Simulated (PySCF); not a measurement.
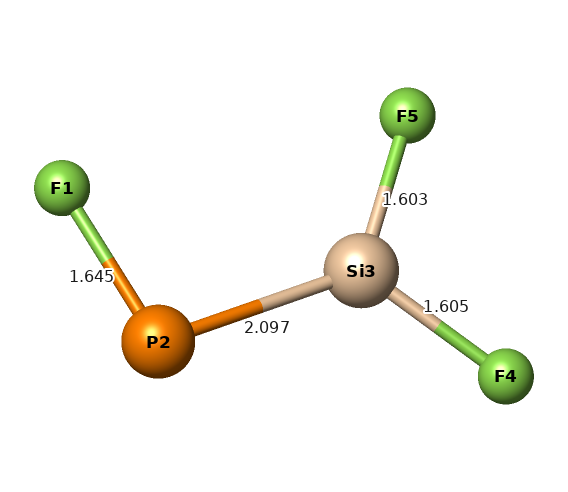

The numbers beside the sticks are distances in Å. Sticks don't show bond order. The computed structure is the end point of a PBE0-D3(BJ)/def2-SVP optimisation. No frequency run is at hand to confirm it as a minimum.

Question: Assign a bond order to each marked bond.

Answer: F1–P2 single; P2–Si3 double; Si3–F4 single; Si3–F5 single.

Question: Give the structure as SMILES.

Answer: FP=[Si](F)F

The PBE0-D3(BJ)/def2-SVP geometry optimisation behind this (5 atoms in its input) took 10 s of wall time on one thread of Arm Neoverse V2, with a peak memory of 0.33 GiB. The host was shared with other jobs, which can slow a run.
